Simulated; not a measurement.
Molecular dynamics of CH₄BCl₃O (part 1 of 3)

The run: molecular dynamics of CH₄BCl₃O. Method and program: RKS PBE/def2-SVP.

It belongs to a series of runs on one base structure; here: dynamics from the highest image of the converged band. Figures and captions count atoms from 1; the log counts them from 0 in places.

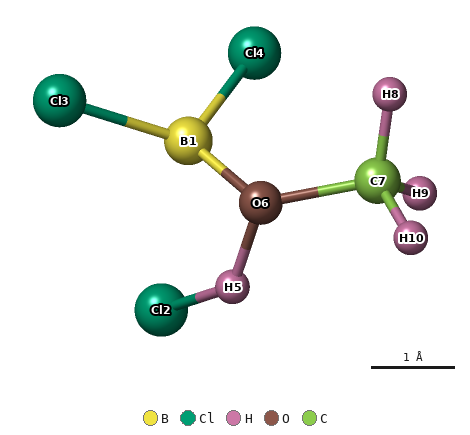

Fig. 1: The structure as given in the input (ball-and-stick view, seen at a tilt; atoms are numbered from 1 in the order of the input).

**Key numbers**

```csv
quantity,value
outcome,finished
mean temperature over the second half,706 K
trajectory,"200 steps, 100 fs"
ensemble,nve
temperature in the input,300.0 K
time step,0.5 fs
potential energy (last step),−41361.9090 eV
mean-field energy (last step),−41361.9090 eV
largest force (length of the vector) (last step),1.552 eV/Å
hardware,"2 threads of Intel Xeon (Granite Rapids), 16 GiB of memory available, shared host"
wall time,3.8 min (CPU time 7.4 min)
peak memory,0.17 GiB
```

**Remarks**

So short a trajectory is not equilibrated.

**Input file**
```yaml
crystal:
  periodic: [false, false, false]
  atoms:
    - { symbol: B, position_ang: [-0.756504, -0.081718, -0.958437] }
    - { symbol: Cl, position_ang: [0.932971, 0.917065, -2.133046] }
    - { symbol: Cl, position_ang: [-1.409394, -1.359062, -2.000418] }
    - { symbol: Cl, position_ang: [-1.846479, 1.185359, -0.346788] }
    - { symbol: H, position_ang: [1.098395, 0.077502, -0.865377] }
    - { symbol: O, position_ang: [0.335454, -0.525192, -0.055742] }
    - { symbol: C, position_ang: [0.396895, -0.119966, 1.32694] }
    - { symbol: H, position_ang: [-0.503384, -0.487747, 1.85394] }
    - { symbol: H, position_ang: [0.452542, 0.983304, 1.419444] }
    - { symbol: H, position_ang: [1.299508, -0.589645, 1.759283] }
basis:
  gaussian: { orbitals: def2-SVP }
hamiltonian:
  xc: pbe
md:
  timestep: 0.5
  n_steps: 200
  ensemble: nve
  temperature: 300.0
  initial_velocities: maxwell_boltzmann
  seed: 9600
```

Run as:
```bash
dft run input.yaml --threads 2 --pin off --max-ram 3072MiB --backend cpu --events-out ev --progress --plain --runs-dir out
```

**Log**
```
Engine: dft, x86_64-unknown-linux-gnu
Functional definition: PBE
  parameter kappa = 0.804
  parameter beta = 0.06672455060314922
  exchange = pbe_x(kappa = kappa, mu = beta*pi^2/3)
  correlation = pbe_c(beta = beta)
1272 factors; their error is unknown
mean field evaluation 1: about -41357.3890 eV, gradient 4.4e1 eV
mean field evaluation 2: about -41348.0620 eV, gradient 8.1e1 eV
mean field evaluation 4: about -41361.6122 eV, gradient 4.1e0 eV
mean field evaluation 8: about -41361.6508 eV, gradient 1.3e-1 eV
mean field evaluation 16: about -41361.5886 eV, gradient 1.4e-4 eV
mean field -41361.58857559 eV, -1520.0103442611 hartree, gradient 1.9e-5 eV, S^2 0.000000; 0 other end points of the search recorded, 0 dependent functions left out
the calculation of the forces begins
reference -41361.58860740 eV, -1520.0103454304 hartree; 37, 37 occupied and 79, 79 virtual orbitals, 1272 factors
md step     0: t =     0.00 fs  T =   300.0 K  F+E_penalty+E_count = -41361.58857559 eV  E_kin = 0.310224 eV  conserved = -41361.27835159 eV  (28 SCF iters)
these checks for a lower state are left out or cut short: starts, cluster_reference, orbital_swaps, neighbouring_geometries, increment
1272 factors; their error is unknown
mean field -41361.57989717 eV, -1520.0100253353 hartree, gradient 1.1e-5 eV, S^2 0.000000; 0 other end points of the search recorded, 0 dependent functions left out
the calculation of the forces begins
reference -41361.57992901 eV, -1520.0100265051 hartree; 37, 37 occupied and 79, 79 virtual orbitals, 1272 factors
md step     1: t =     0.50 fs  T =   291.7 K  F+E_penalty+E_count = -41361.57989717 eV  E_kin = 0.301632 eV  conserved = -41361.27826479 eV  (31 SCF iters)
[... from here on the SCF iterations and repeated set-up lines of each step are left out, up to the last step ...]
md step     2: t =     1.00 fs  T =   268.9 K  F+E_penalty+E_count = -41361.55588093 eV  E_kin = 0.278033 eV  conserved = -41361.27784832 eV  (31 SCF iters)
md step     3: t =     1.50 fs  T =   238.0 K  F+E_penalty+E_count = -41361.52327930 eV  E_kin = 0.246065 eV  conserved = -41361.27721397 eV  (31 SCF iters)
md step     4: t =     2.00 fs  T =   208.3 K  F+E_penalty+E_count = -41361.49203998 eV  E_kin = 0.215426 eV  conserved = -41361.27661434 eV  (31 SCF iters)
md step     5: t =     2.50 fs  T =   188.7 K  F+E_penalty+E_count = -41361.47143885 eV  E_kin = 0.195116 eV  conserved = -41361.27632279 eV  (31 SCF iters)
md step     6: t =     3.00 fs  T =   183.3 K  F+E_penalty+E_count = -41361.46597582 eV  E_kin = 0.189511 eV  conserved = -41361.27646461 eV  (31 SCF iters)
md step     7: t =     3.50 fs  T =   190.1 K  F+E_penalty+E_count = -41361.47350871 eV  E_kin = 0.196577 eV  conserved = -41361.27693174 eV  (31 SCF iters)
md step     8: t =     4.00 fs  T =   202.5 K  F+E_penalty+E_count = -41361.48683804 eV  E_kin = 0.209374 eV  conserved = -41361.27746367 eV  (30 SCF iters)
md step     9: t =     4.50 fs  T =   212.5 K  F+E_penalty+E_count = -41361.49759466 eV  E_kin = 0.219778 eV  conserved = -41361.27781621 eV  (29 SCF iters)
md step    10: t =     5.00 fs  T =   214.8 K  F+E_penalty+E_count = -41361.49998776 eV  E_kin = 0.222110 eV  conserved = -41361.27787783 eV  (30 SCF iters)
md step    11: t =     5.50 fs  T =   207.9 K  F+E_penalty+E_count = -41361.49264204 eV  E_kin = 0.214965 eV  conserved = -41361.27767692 eV  (29 SCF iters)
md step    12: t =     6.00 fs  T =   194.4 K  F+E_penalty+E_count = -41361.47831182 eV  E_kin = 0.200991 eV  conserved = -41361.27732109 eV  (30 SCF iters)
md step    13: t =     6.50 fs  T =   179.3 K  F+E_penalty+E_count = -41361.46231027 eV  E_kin = 0.185379 eV  conserved = -41361.27693166 eV  (30 SCF iters)
md step    14: t =     7.00 fs  T =   168.3 K  F+E_penalty+E_count = -41361.45063408 eV  E_kin = 0.174028 eV  conserved = -41361.27660645 eV  (30 SCF iters)
md step    15: t =     7.50 fs  T =   166.3 K  F+E_penalty+E_count = -41361.44839290 eV  E_kin = 0.171984 eV  conserved = -41361.27640872 eV  (30 SCF iters)
md step    16: t =     8.00 fs  T =   176.4 K  F+E_penalty+E_count = -41361.45875141 eV  E_kin = 0.182379 eV  conserved = -41361.27637218 eV  (30 SCF iters)
md step    17: t =     8.50 fs  T =   199.1 K  F+E_penalty+E_count = -41361.48235447 eV  E_kin = 0.205848 eV  conserved = -41361.27650618 eV  (29 SCF iters)
md step    18: t =     9.00 fs  T =   232.4 K  F+E_penalty+E_count = -41361.51715906 eV  E_kin = 0.240359 eV  conserved = -41361.27679958 eV  (30 SCF iters)
md step    19: t =     9.50 fs  T =   272.1 K  F+E_penalty+E_count = -41361.55863578 eV  E_kin = 0.281419 eV  conserved = -41361.27721664 eV  (29 SCF iters)
md step    20: t =    10.00 fs  T =   312.1 K  F+E_penalty+E_count = -41361.60038920 eV  E_kin = 0.322700 eV  conserved = -41361.27768901 eV  (29 SCF iters)
md step    21: t =    10.50 fs  T =   345.4 K  F+E_penalty+E_count = -41361.63529220 eV  E_kin = 0.357180 eV  conserved = -41361.27811199 eV  (29 SCF iters)
md step    22: t =    11.00 fs  T =   366.3 K  F+E_penalty+E_count = -41361.65716346 eV  E_kin = 0.378809 eV  conserved = -41361.27835483 eV  (30 SCF iters)
md step    23: t =    11.50 fs  T =   371.8 K  F+E_penalty+E_count = -41361.66278045 eV  E_kin = 0.384481 eV  conserved = -41361.27829984 eV  (29 SCF iters)
md step    24: t =    12.00 fs  T =   363.3 K  F+E_penalty+E_count = -41361.65359864 eV  E_kin = 0.375690 eV  conserved = -41361.27790900 eV  (30 SCF iters)
md step    25: t =    12.50 fs  T =   347.1 K  F+E_penalty+E_count = -41361.63617162 eV  E_kin = 0.358883 eV  conserved = -41361.27728895 eV  (30 SCF iters)
md step    26: t =    13.00 fs  T =   332.4 K  F+E_penalty+E_count = -41361.62038577 eV  E_kin = 0.343700 eV  conserved = -41361.27668627 eV  (30 SCF iters)
md step    27: t =    13.50 fs  T =   328.1 K  F+E_penalty+E_count = -41361.61566115 eV  E_kin = 0.339284 eV  conserved = -41361.27637697 eV  (29 SCF iters)
md step    28: t =    14.00 fs  T =   338.8 K  F+E_penalty+E_count = -41361.62680425 eV  E_kin = 0.350302 eV  conserved = -41361.27650188 eV  (30 SCF iters)
md step    29: t =    14.50 fs  T =   362.6 K  F+E_penalty+E_count = -41361.65191406 eV  E_kin = 0.374936 eV  conserved = -41361.27697838 eV  (30 SCF iters)
md step    30: t =    15.00 fs  T =   392.7 K  F+E_penalty+E_count = -41361.68360769 eV  E_kin = 0.406042 eV  conserved = -41361.27756526 eV  (30 SCF iters)
md step    31: t =    15.50 fs  T =   420.3 K  F+E_penalty+E_count = -41361.71264178 eV  E_kin = 0.434627 eV  conserved = -41361.27801525 eV  (30 SCF iters)
md step    32: t =    16.00 fs  T =   438.6 K  F+E_penalty+E_count = -41361.73171357 eV  E_kin = 0.453523 eV  conserved = -41361.27819090 eV  (31 SCF iters)
md step    33: t =    16.50 fs  T =   444.5 K  F+E_penalty+E_count = -41361.73768671 eV  E_kin = 0.459602 eV  conserved = -41361.27808478 eV  (30 SCF iters)
md step    34: t =    17.00 fs  T =   439.1 K  F+E_penalty+E_count = -41361.73183653 eV  E_kin = 0.454060 eV  conserved = -41361.27777628 eV  (31 SCF iters)
md step    35: t =    17.50 fs  T =   426.8 K  F+E_penalty+E_count = -41361.71870894 eV  E_kin = 0.441333 eV  conserved = -41361.27737602 eV  (30 SCF iters)
md step    36: t =    18.00 fs  T =   413.4 K  F+E_penalty+E_count = -41361.70443581 eV  E_kin = 0.427452 eV  conserved = -41361.27698415 eV  (31 SCF iters)
md step    37: t =    18.50 fs  T =   404.7 K  F+E_penalty+E_count = -41361.69513043 eV  E_kin = 0.418454 eV  conserved = -41361.27667665 eV  (30 SCF iters)
md step    38: t =    19.00 fs  T =   405.3 K  F+E_penalty+E_count = -41361.69563744 eV  E_kin = 0.419134 eV  conserved = -41361.27650360 eV  (30 SCF iters)
md step    39: t =    19.50 fs  T =   418.0 K  F+E_penalty+E_count = -41361.70869436 eV  E_kin = 0.432202 eV  conserved = -41361.27649222 eV  (30 SCF iters)
md step    40: t =    20.00 fs  T =   442.7 K  F+E_penalty+E_count = -41361.73447527 eV  E_kin = 0.457827 eV  conserved = -41361.27664850 eV  (30 SCF iters)
md step    41: t =    20.50 fs  T =   477.3 K  F+E_penalty+E_count = -41361.77050306 eV  E_kin = 0.493549 eV  conserved = -41361.27695418 eV  (30 SCF iters)
md step    42: t =    21.00 fs  T =   517.0 K  F+E_penalty+E_count = -41361.81197582 eV  E_kin = 0.534616 eV  conserved = -41361.27735984 eV  (30 SCF iters)
md step    43: t =    21.50 fs  T =   555.9 K  F+E_penalty+E_count = -41361.85259582 eV  E_kin = 0.574815 eV  conserved = -41361.27778089 eV  (30 SCF iters)
md step    44: t =    22.00 fs  T =   587.8 K  F+E_penalty+E_count = -41361.88594017 eV  E_kin = 0.607836 eV  conserved = -41361.27810426 eV  (29 SCF iters)
md step    45: t =    22.50 fs  T =   608.3 K  F+E_penalty+E_count = -41361.90722348 eV  E_kin = 0.629004 eV  conserved = -41361.27821924 eV  (28 SCF iters)
md step    46: t =    23.00 fs  T =   615.9 K  F+E_penalty+E_count = -41361.91496017 eV  E_kin = 0.636890 eV  conserved = -41361.27806989 eV  (29 SCF iters)
md step    47: t =    23.50 fs  T =   613.1 K  F+E_penalty+E_count = -41361.91173488 eV  E_kin = 0.634030 eV  conserved = -41361.27770464 eV  (30 SCF iters)
md step    48: t =    24.00 fs  T =   605.5 K  F+E_penalty+E_count = -41361.90338156 eV  E_kin = 0.626105 eV  conserved = -41361.27727684 eV  (30 SCF iters)
md step    49: t =    24.50 fs  T =   599.2 K  F+E_penalty+E_count = -41361.89662261 eV  E_kin = 0.619651 eV  conserved = -41361.27697138 eV  (30 SCF iters)
md step    50: t =    25.00 fs  T =   599.0 K  F+E_penalty+E_count = -41361.89627789 eV  E_kin = 0.619380 eV  conserved = -41361.27689822 eV  (30 SCF iters)
md step    51: t =    25.50 fs  T =   605.9 K  F+E_penalty+E_count = -41361.90357918 eV  E_kin = 0.626537 eV  conserved = -41361.27704244 eV  (29 SCF iters)
md step    52: t =    26.00 fs  T =   618.0 K  F+E_penalty+E_count = -41361.91633653 eV  E_kin = 0.639034 eV  conserved = -41361.27730271 eV  (29 SCF iters)
md step    53: t =    26.50 fs  T =   631.4 K  F+E_penalty+E_count = -41361.93043765 eV  E_kin = 0.652872 eV  conserved = -41361.27756599 eV  (29 SCF iters)
md step    54: t =    27.00 fs  T =   642.0 K  F+E_penalty+E_count = -41361.94160903 eV  E_kin = 0.663858 eV  conserved = -41361.27775103 eV  (29 SCF iters)
md step    55: t =    27.50 fs  T =   646.9 K  F+E_penalty+E_count = -41361.94674762 eV  E_kin = 0.668935 eV  conserved = -41361.27781312 eV  (30 SCF iters)
md step    56: t =    28.00 fs  T =   645.0 K  F+E_penalty+E_count = -41361.94467919 eV  E_kin = 0.666939 eV  conserved = -41361.27773995 eV  (30 SCF iters)
md step    57: t =    28.50 fs  T =   637.1 K  F+E_penalty+E_count = -41361.93638365 eV  E_kin = 0.658834 eV  conserved = -41361.27755010 eV  (29 SCF iters)
md step    58: t =    29.00 fs  T =   626.1 K  F+E_penalty+E_count = -41361.92471214 eV  E_kin = 0.647422 eV  conserved = -41361.27728995 eV  (29 SCF iters)
md step    59: t =    29.50 fs  T =   615.7 K  F+E_penalty+E_count = -41361.91365976 eV  E_kin = 0.636637 eV  conserved = -41361.27702252 eV  (29 SCF iters)
md step    60: t =    30.00 fs  T =   609.8 K  F+E_penalty+E_count = -41361.90737141 eV  E_kin = 0.630559 eV  conserved = -41361.27681229 eV  (29 SCF iters)
md step    61: t =    30.50 fs  T =   611.6 K  F+E_penalty+E_count = -41361.90911825 eV  E_kin = 0.632406 eV  conserved = -41361.27671257 eV  (30 SCF iters)
md step    62: t =    31.00 fs  T =   622.5 K  F+E_penalty+E_count = -41361.92045541 eV  E_kin = 0.643701 eV  conserved = -41361.27675464 eV  (30 SCF iters)
md step    63: t =    31.50 fs  T =   641.9 K  F+E_penalty+E_count = -41361.94072509 eV  E_kin = 0.663783 eV  conserved = -41361.27694249 eV  (30 SCF iters)
md step    64: t =    32.00 fs  T =   667.0 K  F+E_penalty+E_count = -41361.96701980 eV  E_kin = 0.689775 eV  conserved = -41361.27724490 eV  (30 SCF iters)
md step    65: t =    32.50 fs  T =   693.5 K  F+E_penalty+E_count = -41361.99470781 eV  E_kin = 0.717115 eV  conserved = -41361.27759251 eV  (30 SCF iters)
md step    66: t =    33.00 fs  T =   716.3 K  F+E_penalty+E_count = -41362.01854724 eV  E_kin = 0.740662 eV  conserved = -41361.27788541 eV  (30 SCF iters)
md step    67: t =    33.50 fs  T =   731.3 K  F+E_penalty+E_count = -41362.03423918 eV  E_kin = 0.756218 eV  conserved = -41361.27802138 eV  (30 SCF iters)
md step    68: t =    34.00 fs  T =   736.9 K  F+E_penalty+E_count = -41362.03996503 eV  E_kin = 0.762021 eV  conserved = -41361.27794415 eV  (30 SCF iters)
md step    69: t =    34.50 fs  T =   734.5 K  F+E_penalty+E_count = -41362.03717482 eV  E_kin = 0.759485 eV  conserved = -41361.27768954 eV  (30 SCF iters)
md step    70: t =    35.00 fs  T =   727.8 K  F+E_penalty+E_count = -41362.02996899 eV  E_kin = 0.752581 eV  conserved = -41361.27738801 eV  (30 SCF iters)
md step    71: t =    35.50 fs  T =   721.3 K  F+E_penalty+E_count = -41362.02310367 eV  E_kin = 0.745910 eV  conserved = -41361.27719410 eV  (30 SCF iters)
md step    72: t =    36.00 fs  T =   718.0 K  F+E_penalty+E_count = -41362.01967269 eV  E_kin = 0.742488 eV  conserved = -41361.27718505 eV  (30 SCF iters)
md step    73: t =    36.50 fs  T =   718.1 K  F+E_penalty+E_count = -41362.01993082 eV  E_kin = 0.742614 eV  conserved = -41361.27731659 eV  (30 SCF iters)
md step    74: t =    37.00 fs  T =   719.9 K  F+E_penalty+E_count = -41362.02189450 eV  E_kin = 0.744417 eV  conserved = -41361.27747789 eV  (30 SCF iters)
md step    75: t =    37.50 fs  T =   720.8 K  F+E_penalty+E_count = -41362.02295655 eV  E_kin = 0.745372 eV  conserved = -41361.27758499 eV  (29 SCF iters)
md step    76: t =    38.00 fs  T =   719.1 K  F+E_penalty+E_count = -41362.02118616 eV  E_kin = 0.743565 eV  conserved = -41361.27762164 eV  (30 SCF iters)
md step    77: t =    38.50 fs  T =   713.8 K  F+E_penalty+E_count = -41362.01568629 eV  E_kin = 0.738077 eV  conserved = -41361.27760921 eV  (30 SCF iters)
md step    78: t =    39.00 fs  T =   704.8 K  F+E_penalty+E_count = -41362.00637509 eV  E_kin = 0.728814 eV  conserved = -41361.27756095 eV  (31 SCF iters)
md step    79: t =    39.50 fs  T =   692.7 K  F+E_penalty+E_count = -41361.99382124 eV  E_kin = 0.716351 eV  conserved = -41361.27747022 eV  (30 SCF iters)
md step    80: t =    40.00 fs  T =   678.9 K  F+E_penalty+E_count = -41361.97932404 eV  E_kin = 0.701995 eV  conserved = -41361.27732950 eV  (29 SCF iters)
md step    81: t =    40.50 fs  T =   665.2 K  F+E_penalty+E_count = -41361.96498443 eV  E_kin = 0.687832 eV  conserved = -41361.27715271 eV  (31 SCF iters)
md step    82: t =    41.00 fs  T =   654.2 K  F+E_penalty+E_count = -41361.95346662 eV  E_kin = 0.676489 eV  conserved = -41361.27697810 eV  (31 SCF iters)
md step    83: t =    41.50 fs  T =   648.4 K  F+E_penalty+E_count = -41361.94740068 eV  E_kin = 0.670545 eV  conserved = -41361.27685586 eV  (31 SCF iters)
md step    84: t =    42.00 fs  T =   649.6 K  F+E_penalty+E_count = -41361.94861186 eV  E_kin = 0.671783 eV  conserved = -41361.27682907 eV  (31 SCF iters)
md step    85: t =    42.50 fs  T =   658.1 K  F+E_penalty+E_count = -41361.95746129 eV  E_kin = 0.680543 eV  conserved = -41361.27691810 eV  (31 SCF iters)
md step    86: t =    43.00 fs  T =   672.5 K  F+E_penalty+E_count = -41361.97255333 eV  E_kin = 0.695445 eV  conserved = -41361.27710810 eV  (30 SCF iters)
```
